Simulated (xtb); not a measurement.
Run report: C₃H₆BF, geometry relaxation (part 1 of 4)

C₃H₆BF, computed with GFN2-xTB (xtb 6.7.1).

The geometry: force field.

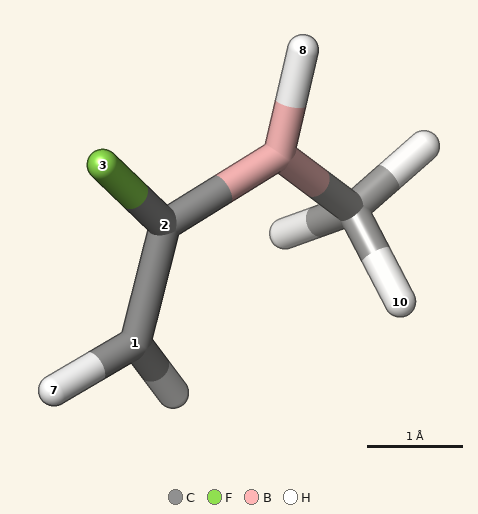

**Figure 1.** The structure as given in the input (stick view, seen at a tilt; atoms are numbered from 1 in the order of the input). Bond lengths as drawn: B–C 1.56 to 1.60 Å, B–H 1.18 Å, C–C 1.33 Å, C–F 1.37 Å and C–H 1.05 to 1.14 Å.

The input (mol.sdf):
```

     RDKit          3D

 11 10  0  0  0  0  0  0  0  0999 V2000
    0.0825    1.6236    0.4077 C   0  0  0  0  0  0  0  0  0  0  0  0
    0.0712    0.9700   -0.7456 C   0  0  0  0  0  0  0  0  0  0  0  0
    0.1386    1.6409   -1.9386 F   0  0  0  0  0  0  0  0  0  0  0  0
    0.0895   -0.5888   -0.7811 B   0  0  0  0  0  0  0  0  0  0  0  0
   -0.0959   -1.4846    0.5272 C   0  0  0  0  0  0  0  0  0  0  0  0
   -0.0430    1.1955    1.3607 H   0  0  0  0  0  0  0  0  0  0  0  0
    0.1047    2.7548    0.3739 H   0  0  0  0  0  0  0  0  0  0  0  0
    0.0949   -1.1308   -1.8301 H   0  0  0  0  0  0  0  0  0  0  0  0
   -0.1198   -2.5363    0.3169 H   0  0  0  0  0  0  0  0  0  0  0  0
    0.7820   -1.2855    1.2200 H   0  0  0  0  0  0  0  0  0  0  0  0
   -1.0393   -1.2158    1.1096 H   0  0  0  0  0  0  0  0  0  0  0  0
  2  1  2  0
  3  2  1  0
  4  2  1  0
  5  4  1  0
  6  1  1  0
  7  1  1  0
  8  4  1  0
  9  5  1  0
 10  5  1  0
 11  5  1  0
M  END
$$$$
```

File detailed.inp:
```
$chrg 0
$spin 0
$end
```

Hardware: 1 thread of Intel Xeon (Granite Rapids), 64 GiB of memory available, shared host.

Command:
```bash
xtb mol.sdf --gfn 2 --ohess --input detailed.inp --json > xtb.out 2> xtb.err
```

What the program printed:
```
* xtb version 6.7.1
   ID    Z sym.   atoms
    1    6 C      1, 2, 5
    2    9 F      3
    3    5 B      4
    4    1 H      6-11

           -------------------------------------------------
          |                Calculation Setup                |
           -------------------------------------------------

          program call               : xtb mol.sdf --gfn 2 --ohess --input detailed.inp --json
          coordinate file            : mol.sdf
          omp threads                :                     1

           -------------------------------------------------
          |                 G F N 2 - x T B                 |
           -------------------------------------------------

      * Hamiltonian:
        H0-scaling (s, p, d)           1.850000    2.230000    2.230000
        zeta-weighting                 0.500000
      * Dispersion:
        s8                             2.700000
        a1                             0.520000
        a2                             5.000000
        s9                             5.000000
      * Repulsion:
        kExp                           1.500000    1.000000
        rExp                           1.000000
      * Coulomb:
        alpha                          2.000000
        third order                    shell-resolved
        anisotropic                    true
        a3                             3.000000
        a5                             4.000000
        cn-shift                       1.200000
        cn-exp                         4.000000
        max-rad                        5.000000

          ...................................................
          :                      SETUP                      :
          :.................................................:
          :  # basis functions                  26          :
          :  # atomic orbitals                  26          :
          :  # shells                           16          :
          :  # electrons                        28          :
          :  max. iterations                   250          :
          :  Hamiltonian                  GFN2-xTB          :
          :  restarted?                      false          :
          :  GBSA solvation                  false          :
          :  PC potential                    false          :
          :  electronic temp.          300.0000000     K    :
          :  accuracy                    1.0000000          :
          :  -> integral cutoff          0.2500000E+02      :
          :  -> integral neglect         0.1000000E-07      :
          :  -> SCF convergence          0.1000000E-05 Eh   :
          :  -> wf. convergence          0.1000000E-03 e    :
          :  Broyden damping             0.4000000          :
          :  net charge                          0          :
          :  unpaired electrons                  0          :
          ...................................................

 iter      E             dE          RMSdq      gap      omega  full diag
   1    -15.4214357 -0.154214E+02  0.785E+00    4.02       0.0  T
   2    -15.5081809 -0.867453E-01  0.575E+00    2.58       1.0  T
   3    -15.4759158  0.322651E-01  0.335E+00    3.34       1.0  T
   4    -15.5549645 -0.790487E-01  0.122E+00    3.46       1.0  T
   5    -15.5612976 -0.633310E-02  0.511E-01    3.39       1.0  T
   6    -15.5618135 -0.515862E-03  0.234E-01    3.48       1.0  T
   7    -15.5621008 -0.287282E-03  0.567E-02    3.45       1.0  T
   8    -15.5621077 -0.687256E-05  0.217E-02    3.45       1.4  T
   9    -15.5621076  0.559466E-07  0.946E-03    3.45       3.2  T
  10    -15.5621078 -0.215176E-06  0.107E-03    3.45      28.3  T
  11    -15.5621078 -0.112808E-08  0.501E-04    3.45      60.1  T
  12    -15.5621078 -0.340721E-09  0.144E-04    3.45     209.3  T

   *** convergence criteria satisfied after 12 iterations ***

         #    Occupation            Energy/Eh            Energy/eV
      -------------------------------------------------------------
         1        2.0000           -0.7984439             -21.7268
       ...           ...                  ...                  ...
         8        2.0000           -0.4903067             -13.3419
         9        2.0000           -0.4731101             -12.8740
        10        2.0000           -0.4707656             -12.8102
        11        2.0000           -0.4665178             -12.6946
        12        2.0000           -0.4276523             -11.6370
        13        2.0000           -0.4211595             -11.4603
        14        2.0000           -0.4155269             -11.3071 (HOMO)
        15                         -0.2887308              -7.8568 (LUMO)
        16                         -0.1711134              -4.6562
        17                          0.0252798               0.6879
        18                          0.0939667               2.5570
        19                          0.1131235               3.0782
       ...                                ...                  ...
        26                          0.6091398              16.5755
      -------------------------------------------------------------
                  HL-Gap            0.1267961 Eh            3.4503 eV
             Fermi-level           -0.3521288 Eh           -9.5819 eV

 SCC (total)                   0 d,  0 h,  0 min,  0.003 sec
 SCC setup                      ...        0 min,  0.000 sec (  2.083%)
 Dispersion                     ...        0 min,  0.000 sec (  1.245%)
 classical contributions        ...        0 min,  0.000 sec (  0.431%)
 integral evaluation            ...        0 min,  0.001 sec ( 16.028%)
 iterations                     ...        0 min,  0.002 sec ( 48.540%)
 molecular gradient             ...        0 min,  0.001 sec ( 30.262%)
 printout                       ...        0 min,  0.000 sec (  1.221%)

         :::::::::::::::::::::::::::::::::::::::::::::::::::::
         ::                     SUMMARY                     ::
         :::::::::::::::::::::::::::::::::::::::::::::::::::::
         :: total energy             -15.391059961434 Eh    ::
         :: gradient norm              0.088309351544 Eh/a0 ::
         :: HOMO-LUMO gap              3.450296141557 eV    ::
         ::.................................................::
         :: SCC energy               -15.562103370603 Eh    ::
         :: -> isotropic ES            0.031671785912 Eh    ::
         :: -> anisotropic ES          0.003322828426 Eh    ::
         :: -> anisotropic XC          0.002935806162 Eh    ::
         :: -> dispersion             -0.004855718576 Eh    ::
         :: repulsion energy           0.171043409170 Eh    ::
         :: add. restraining           0.000000000000 Eh    ::
         :: total charge              -0.000000000000 e     ::
         :::::::::::::::::::::::::::::::::::::::::::::::::::::

      -----------------------------------------------------------
     |                   =====================                   |
     |                        A N C O P T                        |
     |                   =====================                   |
     |               Approximate Normal Coordinate               |
     |                Rational Function Optimizer                |
      -----------------------------------------------------------
      -----------------------------------------------------------
     |                   =====================                   |
     |                        A N C O P T                        |
     |                   =====================                   |
     |               Approximate Normal Coordinate               |
     |                Rational Function Optimizer                |
      -----------------------------------------------------------

          ...................................................
          :                      SETUP                      :
          :.................................................:
          :   optimization level            normal          :
          :   max. optcycles                   200          :
          :   ANC micro-cycles                  20          :
          :   degrees of freedom                27          :
          :.................................................:
          :   RF solver                   davidson          :
          :   write xtbopt.log                true          :
          :   linear?                        false          :
          :   energy convergence         0.5000000E-05 Eh   :
          :   grad. convergence          0.1000000E-02 Eh/α :
          :   maxmium RF displ.          1.0000000          :
          :   Hlow (freq-cutoff)         0.1000000E-01      :
          :   Hmax (freq-cutoff)         5.0000000          :
          :   S6 in model hess.         20.0000000          :
          ...................................................

generating ANC from exact Hessian ...
Using Lindh-Hessian (1995)
 Shifting diagonal of input Hessian by    7.2121629938668823E-003
 Lowest  eigenvalues of input Hessian
    0.000000    0.000000    0.000000    0.000000    0.000000    0.000000
    0.010000    0.011788    0.013126    0.017679    0.026574    0.040003
    0.042674    0.046557    0.059313    0.070130    0.077451    0.092029
 Highest eigenvalues
    0.921664    0.974872    1.098229    1.209756    1.540173    1.940083

........................................................................
.............................. CYCLE    1 ..............................
........................................................................

 iter      E             dE          RMSdq      gap      omega  full diag
   1    -15.5621078 -0.155621E+02  0.226E-05    3.45       0.0  T
   2    -15.5621078 -0.152944E-11  0.140E-05    3.45    2150.8  T
   3    -15.5621078 -0.746070E-12  0.896E-06    3.45    3364.8  T
     SCC iter.                  ...        0 min,  0.001 sec
     gradient                   ...        0 min,  0.001 sec
 * total energy  :   -15.3910600 Eh     change       -0.2989697E-09 Eh
   gradient norm :     0.0883094 Eh/α   predicted     0.0000000E+00 (-100.00%)
   displ. norm   :     0.2473006 α      lambda       -0.1229849E-01
   maximum displ.:     0.0899072 α      in ANC's #18, #10, #5, ...

........................................................................
.............................. CYCLE    2 ..............................
........................................................................

 iter      E             dE          RMSdq      gap      omega  full diag
   1    -15.5775654 -0.155776E+02  0.627E-01    3.51       0.0  T
   2    -15.5776136 -0.482408E-04  0.383E-01    3.52       1.0  T
   3    -15.5775326  0.810227E-04  0.101E-01    3.52       1.0  T
   4    -15.5776194 -0.867625E-04  0.387E-02    3.52       1.0  T
   5    -15.5776290 -0.967619E-05  0.139E-02    3.52       2.2  T
   6    -15.5776291 -0.337362E-07  0.566E-03    3.52       5.3  T
   7    -15.5776293 -0.217440E-06  0.124E-03    3.52      24.4  T
   8    -15.5776293 -0.267510E-08  0.445E-04    3.52      67.7  T
   9    -15.5776293 -0.114008E-09  0.124E-04    3.52     243.9  T
     SCC iter.                  ...        0 min,  0.001 sec
     gradient                   ...        0 min,  0.001 sec
 * total energy  :   -15.3984024 Eh     change       -0.7342469E-02 Eh
   gradient norm :     0.0348009 Eh/α   predicted    -0.6525316E-02 ( -11.13%)
   displ. norm   :     0.1923328 α      lambda       -0.3234729E-02
   maximum displ.:     0.0904716 α      in ANC's #6, #4, #2, ...

........................................................................
.............................. CYCLE    3 ..............................
........................................................................

 iter      E             dE          RMSdq      gap      omega  full diag
   1    -15.5873776 -0.155874E+02  0.427E-01    3.51       0.0  T
   2    -15.5873899 -0.122828E-04  0.259E-01    3.51       1.0  T
   3    -15.5873903 -0.459005E-06  0.255E-02    3.51       1.2  T
   4    -15.5873929 -0.258629E-05  0.120E-02    3.51       2.5  T
   5    -15.5873932 -0.248921E-06  0.567E-03    3.51       5.3  T
   6    -15.5873932 -0.517799E-07  0.195E-03    3.51      15.4  T
   7    -15.5873932 -0.234850E-07  0.898E-04    3.51      33.6  T
   8    -15.5873933 -0.594027E-08  0.208E-04    3.51     145.1  T
     SCC iter.                  ...        0 min,  0.001 sec
     gradient                   ...        0 min,  0.001 sec
 * total energy  :   -15.3994803 Eh     change       -0.1077857E-02 Eh
   gradient norm :     0.0154675 Eh/α   predicted    -0.1677192E-02 (  55.60%)
   displ. norm   :     0.0674464 α      lambda       -0.5664608E-03
   maximum displ.:     0.0314147 α      in ANC's #8, #10, #5, ...

........................................................................
.............................. CYCLE    4 ..............................
........................................................................

 iter      E             dE          RMSdq      gap      omega  full diag
   1    -15.5848088 -0.155848E+02  0.155E-01    3.52       0.0  T
   2    -15.5848119 -0.308243E-05  0.958E-02    3.52       1.0  T
   3    -15.5847946  0.173037E-04  0.468E-02    3.51       1.0  T
   4    -15.5848135 -0.189235E-04  0.806E-03    3.52       3.7  T
   5    -15.5848139 -0.342300E-06  0.285E-03    3.52      10.6  T
   6    -15.5848139  0.125096E-09  0.742E-04    3.52      40.6  T
   7    -15.5848139 -0.156415E-08  0.269E-04    3.52     112.1  T
     SCC iter.                  ...        0 min,  0.001 sec
     gradient                   ...        0 min,  0.001 sec
 * total energy  :   -15.3997664 Eh     change       -0.2860925E-03 Eh
   gradient norm :     0.0060774 Eh/α   predicted    -0.2845207E-03 (  -0.55%)
   displ. norm   :     0.0469316 α      lambda       -0.9557741E-04
   maximum displ.:     0.0238101 α      in ANC's #3, #4, #2, ...
```

Time and hardware: the xtb run behind this (11 atoms in its input) took 0.19 s of wall time on one thread of Intel Xeon 6975P-C (Granite Rapids). The machine was shared with other jobs, which can slow a run.
